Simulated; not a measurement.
System: AlB5As6, space group C2 (No. 5), 12 atoms in the cell.

```
Al B As
1.0
     5.54446   -2.48985    0.00034
     5.54446    2.48985    0.00034
    -2.20775    0.00000    6.68147
Al B As
1 5 6
Direct
  0.99559 0.00441 0.00000
  0.00750 0.99250 0.50000
  0.32996 0.32936 0.65643
  0.66535 0.66907 0.82548
  0.33093 0.33465 0.17452
  0.67064 0.67004 0.34357
  0.27817 0.72715 0.27128
  0.27285 0.72183 0.72872
  0.53501 0.09872 0.90554
  0.90128 0.46499 0.09446
  0.58795 0.07523 0.41927
  0.92477 0.41205 0.58073
```

Level of theory: DFT PBE, scalar-relativistic, plane waves, PAW, no spin polarisation, 6×6×4 k mesh, 420 eV cutoff.

What will the band structure look like? The path is Γ–C|C2–Y2–Γ–M2–D|D2–A–Γ|L2–Γ–V2.

A semiconductor. The gap along this path is 0.96 eV, from the valence-band top at Γ to the conduction-band bottom between Γ and M2; the smallest direct gap, at Γ, is only slightly larger at 1.01 eV. The top valence level at Γ is a single band, not degenerate (spin aside). The next level lies only 0.13 eV lower. The top valence band spans 1.9 eV and the lowest conduction band 1.9 eV. The direct gaps are 2.73 eV at V2, 3.24 eV at M2 and 1.53 eV at Y2.

The structure is an invented one, so it need not be a known or stable phase.

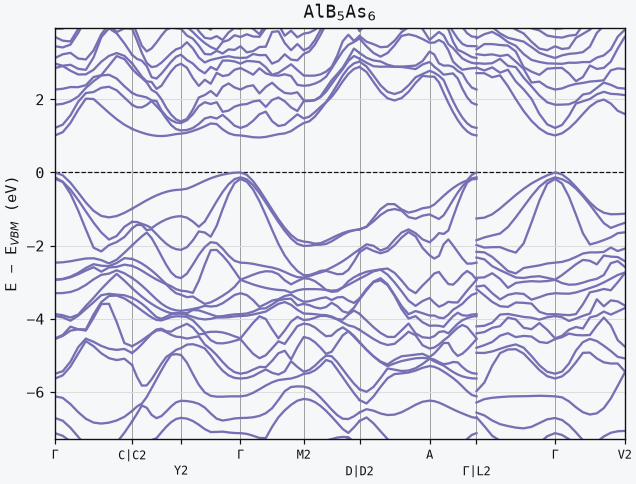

Band structure. Energies are counted from the top of the valence band.

The PBE single point behind this (12 atoms in its input) needed 8.9 min of wall time on one thread of AMD EPYC (Zen 3), with a peak memory of 1.4 GiB. The command was `dft run input.yaml --threads 1 --pin off --max-ram 2560MiB --backend cpu --events-out ev --progress --plain --runs-dir out`. The host was shared, and the program was a development build.
